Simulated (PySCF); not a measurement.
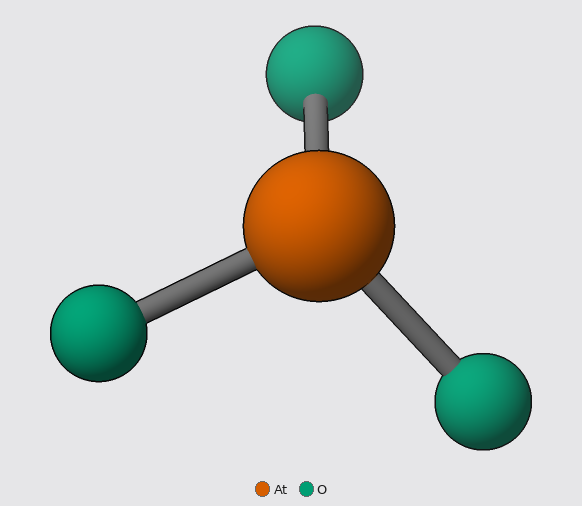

A ball-and-stick model of a molecule. Every bond is drawn as one stick, whatever its order.

Charge −1, singlet. Computed geometry: PBE0/def2-SVPD with core potentials optimisation.

> Count the atoms of each element.

AtO₃⁻, 4 atoms: 1 astatine and 3 oxygen.

> How many atoms are distinct by symmetry?

2: 1 At, 3 O.

More results for the same structure follow; atom numbers are the same in all pictures, views and colours differ.

### Shape

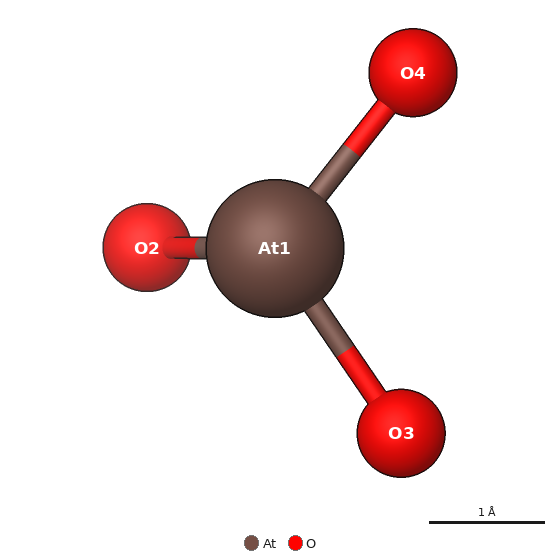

Numbered structure.

Give the bond lengths.

```csv
bond,length (Å)
At1–O2,1.963
At1–O3,1.963
At1–O4,1.963
```

### Electronic properties

Properties computed with RKS-based PBE0, At def2-SVPD with ECP60, O def2-SVPD; scalar-relativistic core potentials; density fitting (PySCF 2.14.0).

> Give the ideal-gas entropy at 298 K (rigid rotor, harmonic) at this level.

305.0 J/(mol K).

> What is the mean static polarisability?

66.5 bohr³.

> Give the HOMO energy (Kohn–Sham orbital) at this level.

−2.67 eV.

> What is the harmonic zero-point energy?

16.6 kJ/mol.

### Charges

The questions are on atomic polar tensor charges. Method: RKS-based PBE0, At def2-SVPD with ECP60, O def2-SVPD; scalar-relativistic core potentials; density fitting (PySCF 2.14.0).

List the atomic polar tensor charges.

| atom | value (e) |
| --- | --- |
| At1 | 1.40 |
| O2 | −0.80 |
| O3 | −0.80 |
| O4 | −0.80 |

### Thermal motion

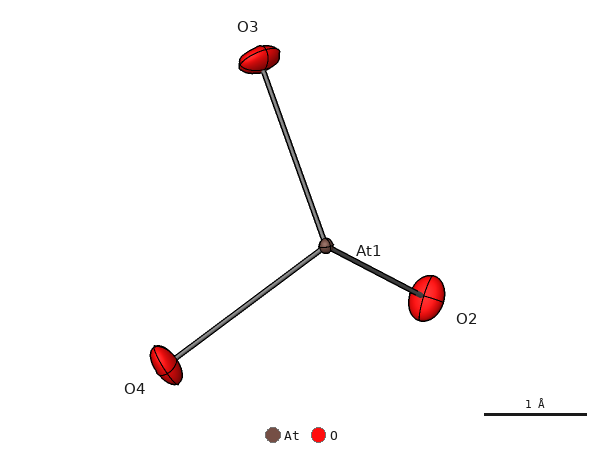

Displacement ellipsoids at the 50 % level, enlarged 2 times, from the internal vibrations of the free molecule (harmonic, no overall translation or rotation; no half-axis is drawn under 0.075 Å). Vibrations computed with RKS-based PBE0, At def2-SVPD with ECP60, O def2-SVPD; scalar-relativistic core potentials; density fitting (PySCF 2.14.0). Temperature: 298 K.

> Which atom moves most?

O2, O3, O4, with U_eq = 0.0034 Å².

Give the displacement parameters, one line for each set of equivalent atoms.

```csv
atom,U_eq (Å²),rms amplitudes (Å)
At1,0.00007,"0.007, 0.007, 0.010"
"O2, O3, O4",0.0034,"0.038, 0.057, 0.075"
```

Time and hardware: the PySCF run behind this (4 atoms in its input) took 18 s on 4 threads (processor not recorded).
